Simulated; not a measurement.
# 2H-WSTe monolayer: electron bands

2H-WSTe monolayer, with a = 3.330 Å in the plane. The bands below were computed with PBE (a plane-wave cutoff of 420 eV and 18 × 18 × 1 k-points). Zero is the top of the valence band.

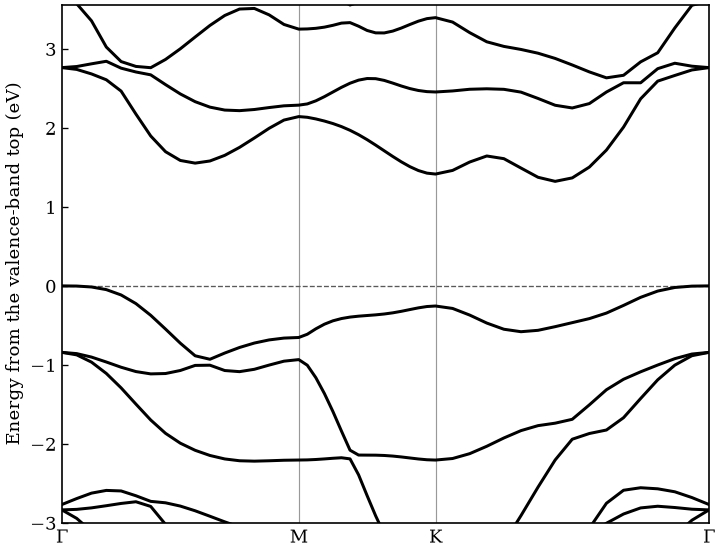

Along this path the valence-band top lies at Γ and the conduction-band bottom between K and Γ (about 44 % of the way from K). That makes an indirect gap of 1.32 eV. Vertical transitions start at 1.67 eV, at K. Gaps from PBE tend to fall short of measured ones, often by a third or more. Spin–orbit coupling is left out.

| point | highest filled (eV) | lowest empty (eV) | difference (eV) |
| --- | --- | --- | --- |
| Γ | 0.00 | 2.76 | 2.76 |
| M | −0.65 | 2.14 | 2.80 |
| K | −0.25 | 1.42 | 1.67 |

Measured cost: 43 s on 2 threads of Arm Neoverse N1, shared host (SCF, bands and DOS, PBE-D3(BJ), TeWS, 3 atoms, k-mesh 18×18×1, cutoff 420 eV).
